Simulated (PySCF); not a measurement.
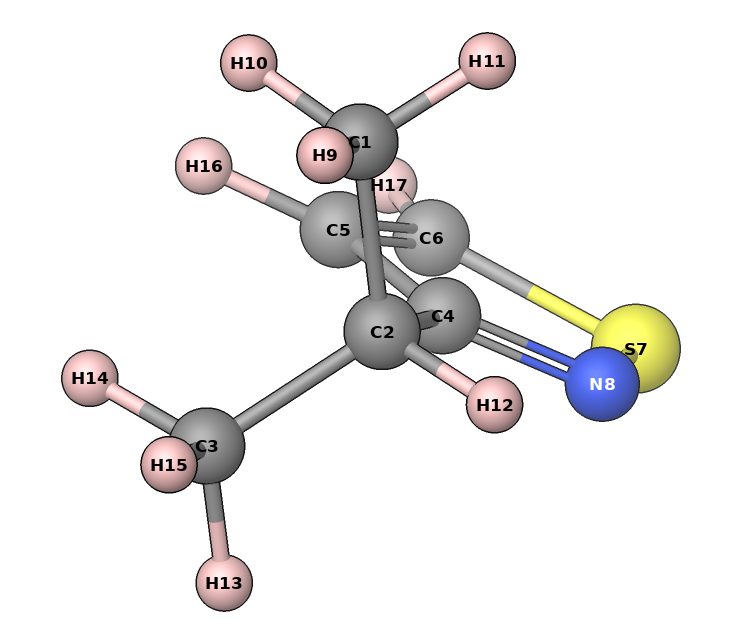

C4 lies behind C2. The molecule seen a little off the C2–C4 bond, C2 in front. Depth is shown by fading: the farther an atom, the more it takes the colour of the background. Computed geometry: PBE0-D3(BJ)/def2-SVP optimisation. No frequency run is at hand to confirm it as a minimum.

### What is the torsion angle C1–C2–C4–N8? The sign is positive where the front bond must turn clockwise to cover the back bond.

117°, anticlinal.

The PBE0-D3(BJ)/def2-SVP geometry optimisation behind this (17 atoms in its input) took 69 s of wall time on one thread (processor not recorded).
